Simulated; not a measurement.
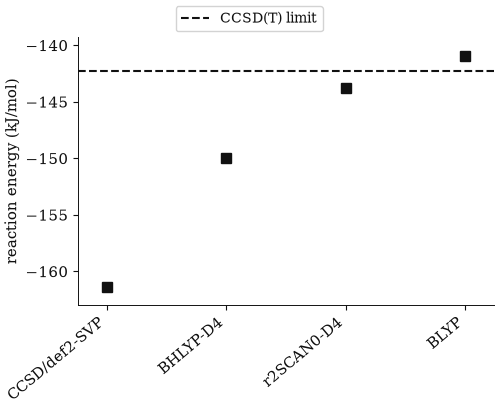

Electronic reaction energy of CH₇BSSi (CB([SiH3])S) + CH₄O (CO) → C₂H₇BOS (COB(C)S) + SiH₄ ([SiH4]) (SMILES in brackets) at several levels (functionals in def2-TZVPP unless a basis is named), isolated molecules at PBE0-D4 triple-zeta geometries, minima by their frequencies, no zero-point or thermal terms. The line is frozen-core CCSD(T) at the basis limit (MP2 extrapolated from triple and quadruple zeta, plus CCSD(T) less MP2 in a smaller set). No dispersion term is added to BLYP. The distance of CCSD/def2-SVP to the limit includes basis error.

Q: Which level comes closest to the line (CCSD(T) limit), and which misses most?

A: Closest BLYP (−140.9 kJ/mol), against −142.3 kJ/mol; farthest CCSD/def2-SVP (−161.4 kJ/mol).

Q: What do zero-point energy and temperature add?

A: Zero-point change −4.5 kJ/mol; at 298.15 K and 1 bar the CCSD(T) limit plus thermal terms gives an enthalpy of reaction of −147.3 and a free energy of −137.5 kJ/mol (harmonic PBE0-D4 modes, ideal gas).

Note: one conformer of each flexible molecule.
